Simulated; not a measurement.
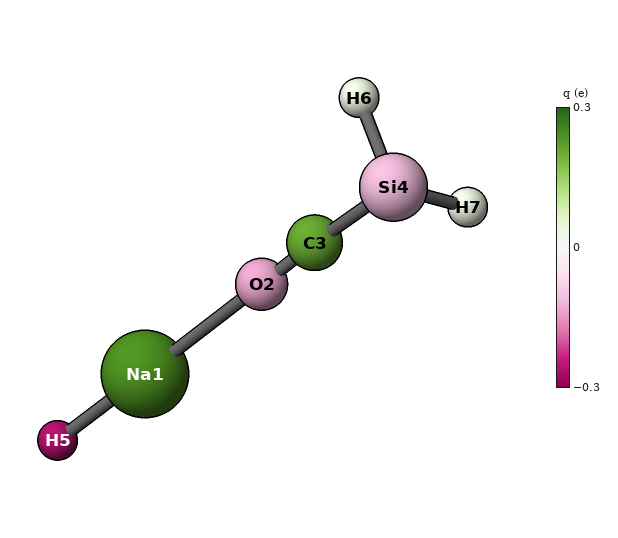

Atoms are coloured by their Mulliken charges. The computed structure is the end point of a PBE0-D4/def2-TZVP optimisation. No frequency run is at hand to confirm it as a minimum. Method: RKS PBE0-D4/def2-TZVP.

> Which atom carries the highest charge (most positive or least negative)?

Na1 (0.23 e).

> And the lowest?

H5 (−0.26 e).

Give the Mulliken charges atom by atom.

```csv
atom,value (e)
Na1,0.23
O2,−0.13
C3,0.20
Si4,−0.11
H5,−0.26
H6,0.03
H7,0.03
```

Mulliken values depend strongly on the basis set and can even reverse the polarity of a bond.

The PBE0-D4/def2-TZVP run behind this (7 atoms in its input) took 73 s on 2 threads of Arm Neoverse V1. The host was shared with other jobs. The program was a development build.
